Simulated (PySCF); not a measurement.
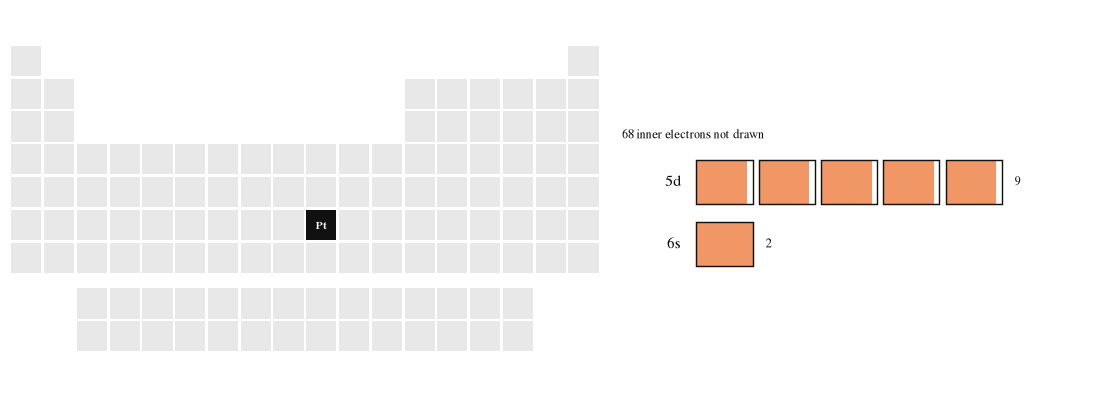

**Figure 1.** Left, the place of platinum in the periodic table; right, the outer shells of the nominal configuration: a box for each of the 2l + 1 orbitals, shaded by the share of the shell that is filled, with the electron count at the right.

Atomic calculation for Pt⁻

System: Pt⁻, configuration 1s2 2s2 2p6 3s2 3p6 3d10 4s2 4p6 4d10 4f14 5s2 5p6 5d9 6s2, multiplicity 2.
Method: unrestricted M06-L, def2-TZVPPD with ECP60, scalar-relativistic core potential (PySCF).

**The input**
```python
from pyscf import gto, scf, dft, mp, cc
mol = gto.M(atom="Pt 0 0 0", charge=-1, spin=1, symmetry="D2h",
            basis="def2-TZVPPD",
            ecp="def2-TZVPPD")
mf = dft.UKS(mol, xc="M06L")
mf.irrep_nelec = {'Ag': (4, 3), 'B1g': (1, 1), 'B2g': (1, 1), 'B3g': (1, 1), 'B1u': (1, 1), 'B2u': (1, 1), 'B3u': (1, 1)}
mf.kernel()
```

The script is an equivalent of what the driver set up; the driver started from orbitals of its own, so the log can be shorter than this script's would be, and it computed the properties (radii, ⟨L²⟩, response) afterwards. It held the occupations shell by shell, which the script's counts by irreducible representation don't always enforce.

**Log (extracts)**
```
damping factor = 0
level_shift factor = 0
DIIS = <class 'pyscf.scf.diis.CDIIS'>
diis_start_cycle = 1
diis_space = 10
diis_damp = 0
SCF conv_tol = 1e-09
SCF conv_tol_grad = None
number electrons alpha = 10  beta = 9
XC functionals = M06L
    Y. Zhao and D. G. Truhlar.,  J. Chem. Phys. 125, 194101 (2006)
    Y. Zhao and D. G. Truhlar.,  J. Chem. Phys. 125, 194101 (2006)
    Y. Zhao and D. G. Truhlar.,  Theor. Chem. Acc. 120, 215 (2008)
cycle= 1 E= -119.392431298984  delta_E= -0.013  |g|= 0.0345  |ddm|= 0.417
cycle= 2 E= -119.391747597037  delta_E= 0.000684  |g|= 0.0566  |ddm|= 0.206
cycle= 3 E= -119.393189010627  delta_E= -0.00144  |g|= 0.00509  |ddm|= 0.0686
cycle= 4 E= -119.393196322849  delta_E= -7.31e-06  |g|= 0.000908  |ddm|= 0.00625
cycle= 5 E= -119.393196764858  delta_E= -4.42e-07  |g|= 0.000116  |ddm|= 0.00385
cycle= 6 E= -119.39319677235  delta_E= -7.49e-09  |g|= 1.33e-05  |ddm|= 0.000271
cycle= 7 E= -119.393196772466  delta_E= -1.16e-10  |g|= 6.8e-07  |ddm|= 2.54e-05
converged SCF energy = -119.393196772466  <S^2> = 0.75465783  2S+1 = 2.0046524
```

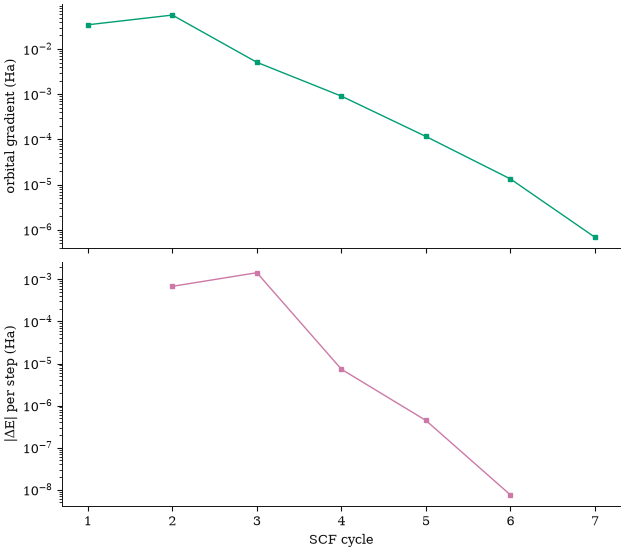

**Figure 2.** Convergence: orbital gradient and change of the energy from step to step (the smallest changes aren't drawn) against the SCF cycle. The residual falls almost steadily, with no more than small rises or pauses. It goes from 0.035 to 6.8×10⁻⁷ in 7 steps.

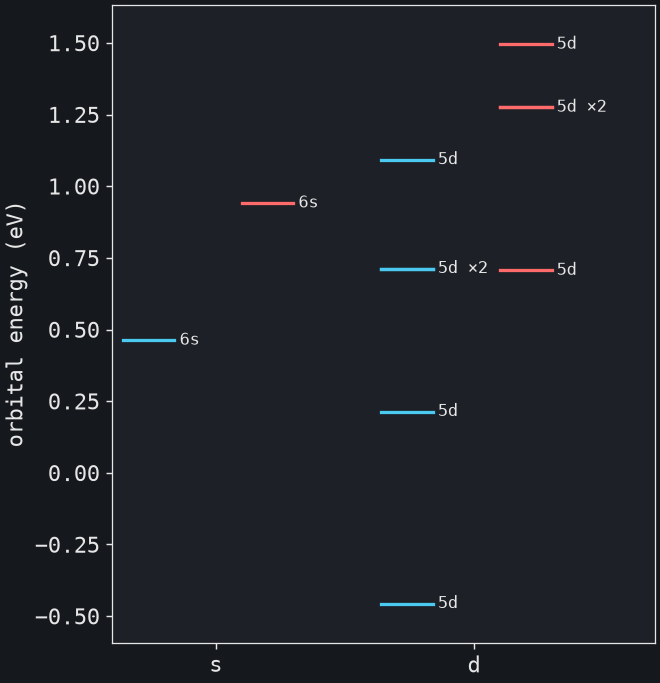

**Figure 3.** Orbital energies of the mean field, from the top down to −0.456 eV, by angular momentum, α spin at the left of each column and β at the right; ×n counts the orbitals under one label. The highest filled orbital is 5d β at 1.50 eV, the lowest empty one d β at 1.83 eV. A filled level above zero isn't a property of the atom (see the remarks).

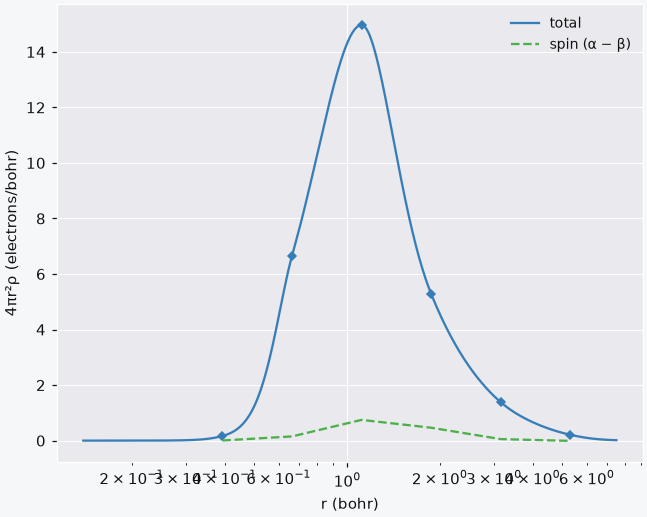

**Figure 4.** Spherically averaged radial density 4πr²ρ of the mean field (valence electrons alone, under a core potential) and its spin part; markers are the stored points, which are sparse, and the line is a monotone interpolation between them. The largest stored value is 15.0 electrons/bohr at r = 1.1 bohr. Root-mean-square radii of the shells: 5s 1.03, 5p 1.19, 5d 2.02, 6s 3.32 bohr. That of 5d and 6s is set by the basis, since the level lies above zero.

**Summary**

- outcome: converged; a filled orbital lies above zero
- total energy (valence electrons, under a core potential): −119.393197 hartree
- ⟨S²⟩: 0.755
- ⟨L²⟩: 6.02
- SCF iterations: 7
- hardware: 1 CPU thread, shared host
- CPU time: 3.5 s (integrals apart)

**Notes**

The highest filled orbital (5d, 1.50 eV) lies above zero. That is common for anions, where the functional's self-interaction leaves the outer electrons unbound; only the finite basis holds them, so such levels depend on it.
